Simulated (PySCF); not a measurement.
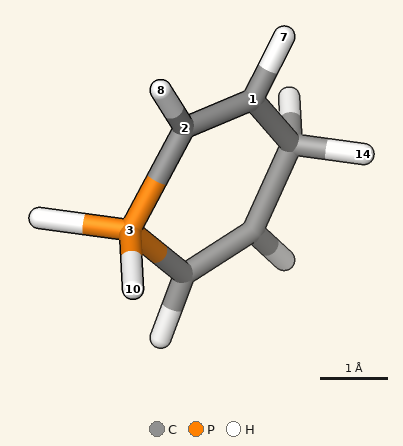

**Figure 1.** The input geometry (stick view, seen at an oblique angle; atoms are numbered from 1 in the order of the input). Bond lengths as drawn: C–C 1.34 to 1.49 Å, C–H 1.08 to 1.10 Å, C–P 1.77 Å and H–P 1.38 Å.

## Excited-state calculation, with input and output: C5H8P (charge +1)

- system: C5H8P, charge +1
- method: TDDFT BP86/def2-SVPD, vertical, gas phase, core orbitals frozen in the response (PySCF 2.14.0)

The geometry comes from this level: GFN2-xTB. It belongs to a series of runs on one base structure; here: BP86/def2-SVPD; 12 states.

**Input file**
```
{"job": {"kind": "uv", "xc": "BP86", "basis": "def2-SVPD", "nstates": 12, "ntriplets": 5, "tda": false}, "charge": 1, "multiplicity": 1}
C     -0.534471     1.291712    -0.453343
C      0.796715     1.271730    -0.342554
P      1.639369    -0.197058     0.188915
C      0.378943    -1.413004     0.475921
C     -0.909603    -1.118062     0.282754
C     -1.475605     0.177461    -0.172614
H     -1.011154     2.206984    -0.781916
H      1.398104     2.141503    -0.571296
H      2.397540     0.029735     1.321024
H      2.558096    -0.626136    -0.748899
H      0.693104    -2.392817     0.810222
H     -1.648464    -1.887435     0.469830
H     -2.205925     0.518967     0.572224
H     -2.077327    -0.004053    -1.072434
```

The first line tells a small driver script what to run in PySCF; the rest is the geometry in Å.

Machine: 1 CPU thread, shared host.

Command:
```bash
OMP_NUM_THREADS=1 python <driver script> task.json out
```

**What the program printed**
```
coarse grid: 12016 points
cycle   1  E = -536.0507892130  dE =  9.188e-01  |g| = 4.533e-01  |ddm| = 8.179e+00
cycle   2  E = -535.9500139523  dE =  1.008e-01  |g| = 7.208e-01  |ddm| = 2.664e+00
cycle   3  E = -536.1001232766  dE = -1.501e-01  |g| = 1.600e-01  |ddm| = 1.753e+00
cycle   4  E = -536.1066803710  dE = -6.557e-03  |g| = 6.690e-02  |ddm| = 3.931e-01
cycle   5  E = -536.1078506275  dE = -1.170e-03  |g| = 1.742e-02  |ddm| = 1.656e-01
cycle   6  E = -536.1079292323  dE = -7.860e-05  |g| = 3.762e-03  |ddm| = 5.951e-02
cycle   7  E = -536.1079334664  dE = -4.234e-06  |g| = 5.861e-04  |ddm| = 1.191e-02
final grid: 110944 points
cycle   8  E = -536.1982173914  dE = -3.522e-05  |g| = 4.432e-03  |ddm| = 1.899e-01
cycle   9  E = -536.1982084069  dE =  8.985e-06  |g| = 6.993e-03  |ddm| = 2.634e-02
cycle  10  E = -536.1982215250  dE = -1.312e-05  |g| = 1.632e-03  |ddm| = 1.954e-02
cycle  11  E = -536.1982223777  dE = -8.527e-07  |g| = 3.483e-04  |ddm| = 3.344e-03
cycle  12  E = -536.1982224192  dE = -4.154e-08  |g| = 7.275e-05  |ddm| = 1.047e-03
cycle  13  E = -536.1982224206  dE = -1.437e-09  |g| = 2.556e-05  |ddm| = 2.094e-04
cycle  14  E = -536.1982224208  dE = -1.629e-10  |g| = 4.304e-06  |ddm| = 6.285e-05
```

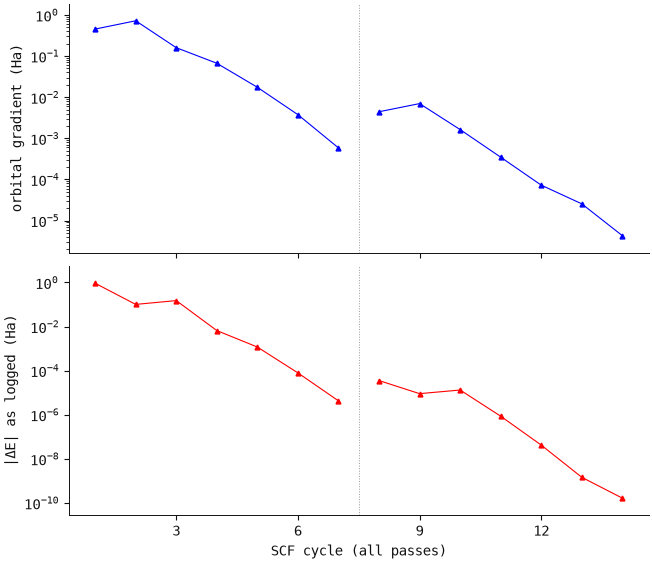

**Figure 2.** Convergence of the self-consistent field: orbital gradient and size of the energy change against the SCF cycle. The dotted line marks the change from a coarse to the final integration grid. The first 7 cycles use a coarse grid, the final grid takes over at cycle 8, and the field converges after 14 cycles in all.

```
converged SCF energy = -536.1982224208

Static polarisability (au): isotropic 72.568, principal 49.901 72.469 95.334

Singlet excitations
state   eV       nm        f      main configurations
  1   5.2933    234.2   0.01256   H->L 0.81, H-1->L+1 0.18
  2   5.4318    228.3   0.02872   H->L+1 0.60, H-1->L 0.40
  3   6.4256    193.0   0.00048   H-2->L 0.99
  4   6.4532    192.1   0.00819   H-1->L+1 0.78, H->L 0.16
  5   6.4885    191.1   0.00000   H->L+2 0.70, H-2->L+1 0.30
  6   6.5687    188.7   0.00000   H-2->L+1 0.70, H->L+2 0.29
  7   6.8065    182.2   0.00064   H->L+3 0.97
  8   6.9577    178.2   0.00049   H-1->L+2 0.97
  9   7.1966    172.3   0.00019   H-1->L+3 1.00
 10   7.2366    171.3   0.44635   H-1->L 0.48, H->L+1 0.32, H-2->L+2 0.10
 11   7.4840    165.7   0.00000   H-3->L 1.00
 12   7.7003    161.0   0.01007   H->L+4 0.97

Triplet excitations (Tamm-Dancoff, eV): 4.3294 4.3706 5.2135 5.3637 6.1069
```

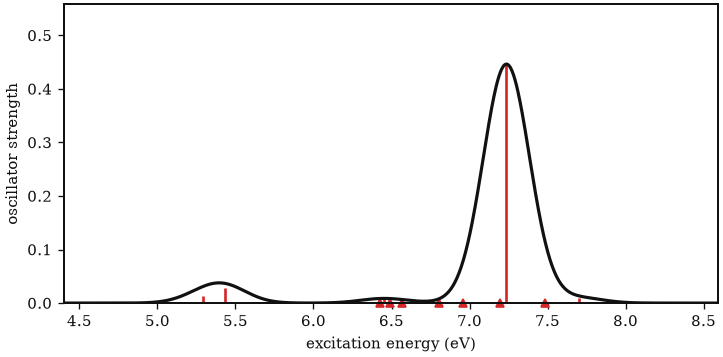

**Figure 3.** Computed excitations as sticks (degenerate states added up, dark ones marked on the axis), with a Gaussian envelope of 0.35 eV full width at half maximum, scaled to the tallest. Of the 12 states the lowest lies at 5.29 eV (f = 0.013); the strongest line is at 7.24 eV, or 171 nm (f = 0.446).

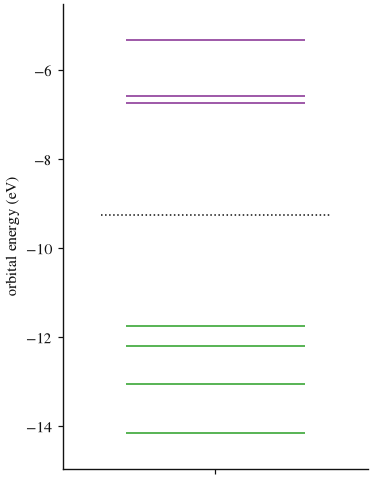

**Figure 4.** Orbital energies near the frontier; the dotted line parts filled from empty levels, and levels within 0.02 eV of each other stand side by side. Highest filled −11.75 eV, lowest empty −6.73 eV, 5.02 eV apart.

**Summary**

| quantity | value |
| --- | --- |
| outcome | converged |
| total energy | −536.198222 hartree |
| HOMO | −11.75 eV |
| LUMO | −6.73 eV |
| mean polarisability | 72.57 a.u. |
| lowest singlet excitation | 5.29 eV |
| wall time | 46 s |
| peak memory | 0.56 GiB |

**Remarks**

Settings chosen away from the usual ones: BP86/def2-SVPD; 12 states.

Hardware: one thread of Arm Neoverse N1. The machine was shared with other jobs.
